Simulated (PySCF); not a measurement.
C3H7FOSi

```xyz
13

F     1.4703   -1.4223   -1.8223
Si    1.2154   -0.3430   -0.6355
C    -0.3313    0.6721   -0.9343
C    -1.0385    0.5334    0.4246
C    -0.6919   -0.8462    0.9918
O     0.6823   -1.1005    0.7480
H     2.5200    0.3241   -0.4180
H    -0.1656    1.7183   -1.2287
H    -0.9104    0.1911   -1.7417
H    -2.1289    0.6738    0.3550
H    -0.6569    1.3036    1.1160
H    -1.3075   -1.6305    0.5118
H    -0.8741   -0.8999    2.0762
```

Geometry: PBE0-D3(BJ)/def2-SVP.

Theory: PBE0/pcSseg-1, SCF density, gas phase, non-relativistic in PySCF.

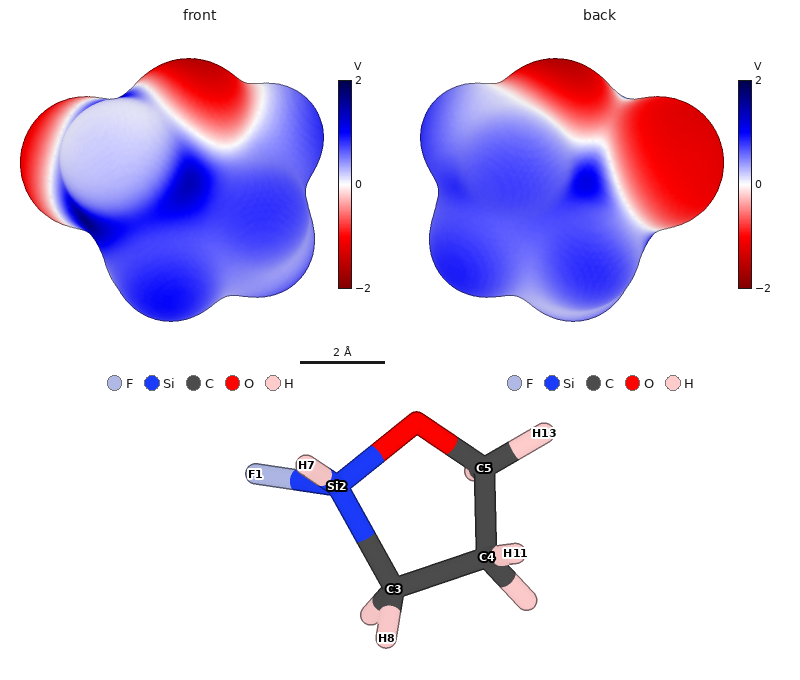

Figure 1. The molecular electrostatic potential painted on the density surface at 0.002 e/bohr³, seen from the front and from behind; the colour scale runs from red (negative) to blue (positive). The bare structure is drawn below in the same view.

### Describe the electrostatic potential map.

The most negative region (about −1.5 V) lies over O6, the most positive (about +1.5 V) over Si2. O6 is a likely acceptor of a hydrogen bond.

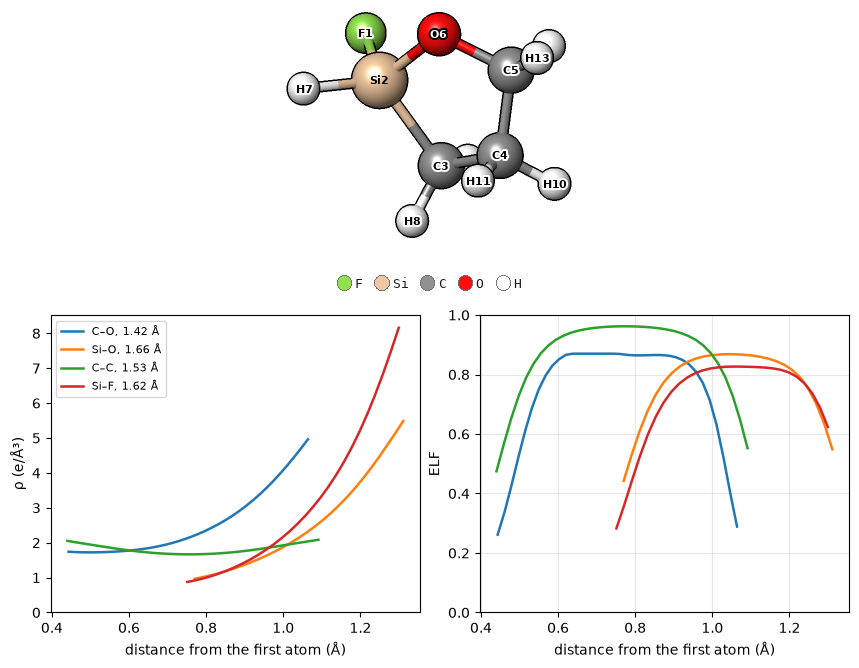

Figure 2. Total electron density and electron localisation function along straight lines between neighbouring atoms. The curves leave out the atomic cores. The structure is drawn too.

### Compare the contacts.

C–O (1.42 Å): ρ is about 2 e/Å³ halfway, with its minimum of 1.7 e/Å³ about 0.5 Å from C; the ELF peaks at about 0.85 between the atoms (a polar covalent bond).
Si–O (1.66 Å): the density is about 1.1 e/Å³ at the midpoint; the ELF peaks at about 0.85 between the atoms (a shared but strongly polarised pair).
C–C (1.53 Å): ρ is about 1.7 e/Å³ halfway; the ELF peaks at about 0.95 between the atoms, as expected for a covalent bond.
Si–F (1.62 Å): ρ at the midpoint is about 1 e/Å³; the ELF peaks at about 0.85 in the valence shell of F, 0.6 Å from its nucleus, and is about 0.55 at the midpoint.

Timing: a run of the PBE0/pcSseg-1 NMR shielding calculation behind this (13 atoms in its input) took 20 s of wall time on one thread of Arm Neoverse V1, with a peak memory of 0.76 GiB. The host was shared, so the time is rough.
